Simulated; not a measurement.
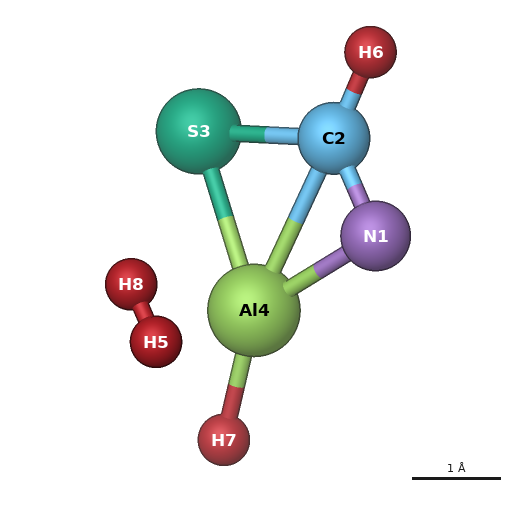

The computed structure is the end point of a PBE0-D4/def2-TZVP optimisation. No frequency run is at hand to confirm it as a minimum.

Estimate the angles C2–N1–Al4, N1–C2–S3, N1–C2–Al4, N1–C2–H6, S3–C2–Al4, S3–C2–H6, Al4–C2–H6, C2–S3–Al4, N1–Al4–C2, N1–Al4–S3, N1–Al4–H7, C2–Al4–S3, C2–Al4–H7, S3–Al4–H7.

```tsv
angle	degrees
C2–N1–Al4	89.3
N1–C2–S3	120.6
N1–C2–Al4	56.0
N1–C2–H6	125.7
S3–C2–Al4	64.7
S3–C2–H6	113.7
Al4–C2–H6	178.2
C2–S3–Al4	65.9
N1–Al4–C2	34.7
N1–Al4–S3	84.1
N1–Al4–H7	136.2
C2–Al4–S3	49.4
C2–Al4–H7	168.3
S3–Al4–H7	138.4
```

Timing: the PBE0-D4/def2-TZVP run behind this (8 atoms in its input) needed 37 s on 2 threads of Arm Neoverse V2. The host was shared, so the time is rough. The program was a development build.
